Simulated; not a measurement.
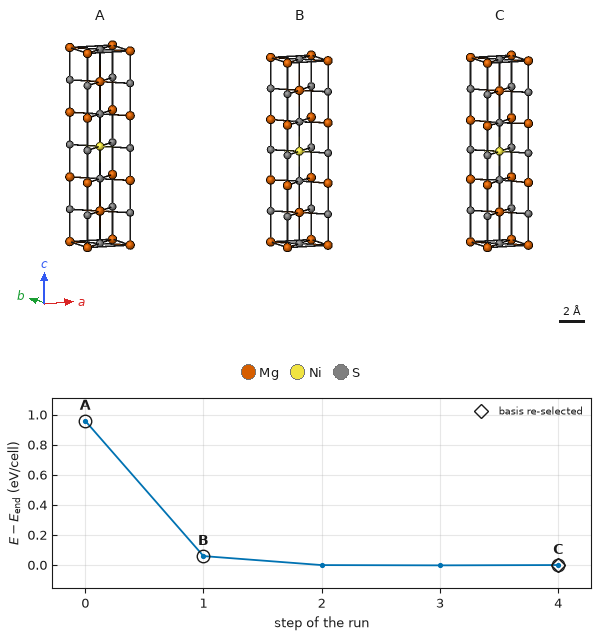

Frames of a relaxation of solid Mg5NiS6 (a generated structure, set up in P4/mmm) (coarse preliminary run), marked on the history of the run. A ball-and-stick model of the cell of the calculation, seen slightly off an axis.

These are results of an electronic-structure code, DFT PBE, scalar-relativistic, plane waves, PAW, not measurements.

The input:
```yaml
crystal:
  lattice:
    - [3.82102313, 0.0, 0.0]
    - [0.0, 3.82102313, 0.0]
    - [0.0, 0.0, 16.21122821]
  atoms:
    - { symbol: Mg, position: [0.0, 0.0, 0.66666667] }
    - { symbol: Mg, position: [0.5, 0.5, 0.83333333] }
    - { symbol: Mg, position: [0.0, 0.0, 0.0] }
    - { symbol: Mg, position: [0.5, 0.5, 0.16666667] }
    - { symbol: Mg, position: [0.0, 0.0, 0.33333333] }
    - { symbol: Ni, position: [0.5, 0.5, 0.5], spin: 2.0 }
    - { symbol: S, position: [0.0, 0.0, 0.83333333] }
    - { symbol: S, position: [0.5, 0.5, 0.0] }
    - { symbol: S, position: [0.0, 0.0, 0.16666667] }
    - { symbol: S, position: [0.5, 0.5, 0.33333333] }
    - { symbol: S, position: [0.0, 0.0, 0.5] }
    - { symbol: S, position: [0.5, 0.5, 0.66666667] }
basis:
  ecutwfc: 420
kpoints:
  mp_grid: { grid: [4, 4, 1] }
hamiltonian:
  xc: pbe
scf:
  occupations: { method: gaussian, width: 0.1 }
  lower_state_search: "off"
output:
  forces: true
  stress: true
  eigenvalues: true
  populations: true
magnetization:
  spin_polarized: true
relax:
  adjacent_minimum: "off"
  f_tol: 0.04
  max_steps: 70
  cell: { stress_tol: 0.4 }
```

Run as
```bash
dft run input.yaml --threads 1 --pin off --max-ram 2560MiB --backend cpu --events-out ev --progress --plain --runs-dir out
```

Q: What happens along the run?

A: The largest moves relative to the cell, 0.18 Å, are those of S10 and S12. S12 goes along −c. By element the largest moves are S 0.18 Å, Mg 0.10 Å. Ni stays in place. The volume changes by −12.7 %, with a = b 3.821 → 3.664 Å (−4.1 %), c 16.211 → 15.393 Å (−5.0 %). Some distances before and after: Ni6–S10 2.702 → 2.388 Å, Mg1–S11 2.702 → 2.467 Å, Ni6–S11 2.702 → 2.591 Å, Mg1–S12 2.702 → 2.592 Å. Bond angles that change, for instance: Mg1–S12–Mg1 180.0° → 176.5°, S12–Mg1–S12 180.0° → 176.5°. The space group stays P4/mmm (No. 123). Over 3 accepted moves (4 points after the start) the energy falls by 0.959 eV per cell of the calculation. The largest force component goes from 0.4 to 0.0075 eV/Å. Pressure: −7.68 GPa at the start and −0.11 GPa at the end. At 1 point the geometry stayed and the basis and grid were re-selected for the new cell (energy shift of 2.1 meV per cell of the calculation at most each time). From step 0 to 1: S atoms move most (0.10 Å), volume −14.2 %, energy −0.900 eV per cell of the calculation. From step 1 to 4: S atoms move most (0.08 Å), volume +1.8 %, energy −59.5 meV per cell of the calculation.

```json
{"step": "0", "E − E(0), meV/atom": "0.00", "largest force component, eV/Å": "0.4015", "pressure, GPa": "-7.68", "volume, Å³/atom": "19.724", "note": ""}
{"step": "1", "E − E(0), meV/atom": "-74.96", "largest force component, eV/Å": "0.3583", "pressure, GPa": "1.18", "volume, Å³/atom": "16.924", "note": ""}
{"step": "2", "E − E(0), meV/atom": "-79.95", "largest force component, eV/Å": "0.0376", "pressure, GPa": "0.32", "volume, Å³/atom": "17.124", "note": ""}
{"step": "3", "E − E(0), meV/atom": "-80.10", "largest force component, eV/Å": "0.0074", "pressure, GPa": "-0.12", "volume, Å³/atom": "17.223", "note": ""}
{"step": "4", "E − E(0), meV/atom": "-79.92", "largest force component, eV/Å": "0.0075", "pressure, GPa": "-0.11", "volume, Å³/atom": "17.223", "note": "same geometry, new basis"}
```

Limits of the set-up: the k-point mesh is coarse for a cell with partly filled bands.

Timing: the PBE cell relaxation behind this (12 atoms in its input) took 70 s of wall time on one thread of Arm Neoverse V2, with a peak memory of 0.59 GiB. The host was shared with other jobs. The program was a development build.
